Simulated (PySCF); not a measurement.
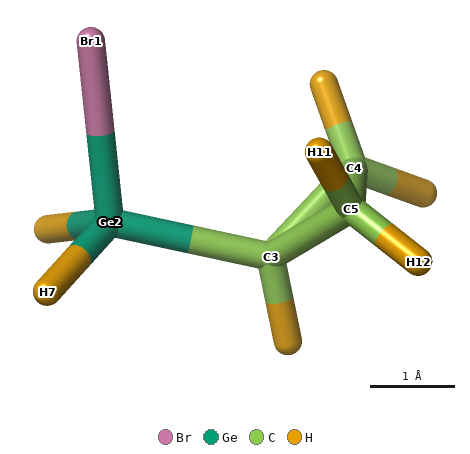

Fig. 1: The input geometry (stick view, seen at a tilt; atoms are numbered from 1 in the order of the input). Sticks mark near contacts.

## Run report: C3H7BrGe, NMR shielding calculation

System: C3H7BrGe.
Method: common gauge origin HF/pcSseg-1 NMR shielding, non-relativistic, gas phase (PySCF 2.14.0).

Some settings of this run were made unusual or wrong on purpose. The geometry comes from this level: GFN2-xTB. Figures and captions count atoms from 1; the log counts them from 0 in places.

## Input file
```
{"job": {"kind": "nmr", "xc": "HF", "basis": "pcSseg-1", "pop": false, "gauge": [10, 10, 10], "scf": {"max_cycle": 87}}, "charge": 0, "multiplicity": 1}
Br     1.941421     0.942507     1.795779
Ge     1.713511    -0.048420    -0.239849
C     -0.200606    -0.309976    -0.586292
C     -1.154344    -0.610780     0.535127
C     -1.202359     0.717476    -0.139339
H      2.517955    -1.329537    -0.157467
H      2.394997     0.883068    -1.221267
H     -0.406014    -0.796933    -1.531873
H     -0.772098    -0.645770     1.547153
H     -1.949298    -1.317644     0.348601
H     -0.850830     1.575896     0.418652
H     -2.031137     0.939425    -0.795250
```

The first line tells a small driver script what to run in PySCF; the rest is the geometry in Å.

Run on 1 CPU thread, shared host.

Run as:
```bash
OMP_NUM_THREADS=1 python <driver script> task.json out
```

## What the program printed
```
final grid: 97344 points
cycle   1  E = -4764.8357826984  dE = -9.934e-01  |g| = 6.734e-01  |ddm| = 3.149e+00
cycle   2  E = -4764.8951098869  dE = -5.933e-02  |g| = 3.332e-01  |ddm| = 6.435e-01
cycle   3  E = -4764.9064624433  dE = -1.135e-02  |g| = 7.099e-02  |ddm| = 2.230e-01
cycle   4  E = -4764.9073946613  dE = -9.322e-04  |g| = 1.508e-02  |ddm| = 6.773e-02
cycle   5  E = -4764.9074550957  dE = -6.043e-05  |g| = 2.877e-03  |ddm| = 2.095e-02
cycle   6  E = -4764.9074579380  dE = -2.842e-06  |g| = 7.871e-04  |ddm| = 4.734e-03
cycle   7  E = -4764.9074582192  dE = -2.812e-07  |g| = 2.693e-04  |ddm| = 1.429e-03
cycle   8  E = -4764.9074582640  dE = -4.480e-08  |g| = 7.213e-05  |ddm| = 6.241e-04
cycle   9  E = -4764.9074582676  dE = -3.677e-09  |g| = 2.160e-05  |ddm| = 1.930e-04
cycle  10  E = -4764.9074582679  dE = -2.210e-10  |g| = 6.756e-06  |ddm| = 5.167e-05
converged SCF energy = -4764.9074582679

GIAO shielding tensors (ppm)
atom      isotropic    diamagn.    paramagn.     s11        s22        s33       span
  0 Br    2903.418    4236.349   -1332.932   2580.610   2913.196   3216.447    635.837
  1 Ge    1183.510    2367.643   -1184.133    833.934    949.098   1767.497    933.563
  2 C     -693.288    -869.021     175.733  -1363.474  -1132.377    415.987   1779.461
  3 C     -206.614    -340.373     133.759   -625.256   -440.425    445.839   1071.095
  4 C      -76.321      45.244    -121.566   -538.587   -239.297    548.920   1087.507
  5 H     -531.648    -702.488     170.840  -1768.616   -832.647   1006.318   2774.934
  6 H      193.080     368.156    -175.076  -1214.790    257.956   1536.074   2750.864
  7 H     -757.874   -1840.685    1082.811  -1208.328  -1159.686     94.391   1302.719
  8 H     -168.650     317.082    -485.732   -641.090   -292.737    427.877   1068.967
  9 H     -418.561   -1450.909    1032.348   -757.465   -649.773    151.555    909.020
 10 H       38.996     872.562    -833.566   -466.536     11.773    571.751   1038.287
 11 H     -296.941   -1012.433     715.492   -666.958   -462.934    239.068    906.027
```

## Outcome

```tsv
quantity	value
outcome	converged
total energy	−4764.907458 hartree
HOMO	−10.95 eV
LUMO	3.55 eV
dipole moment	2.46 D
isotropic shielding, Br	2903.4 ppm
isotropic shielding, Ge	1183.5 ppm
isotropic shielding, C	−693.3 to −76.3 ppm
isotropic shielding, H	−757.9 to 193.1 ppm
wall time	6.7 s
peak memory	0.77 GiB
```

Some settings of this run were drawn to be unusual or wrong; see gauge = [10, 10, 10]. It converged; results that depend on the unusual settings are not reference values. Spin–orbit coupling is left out, which matters for the heavy atoms.

Hardware: one thread of Arm Neoverse V2. The machine was shared with other jobs.
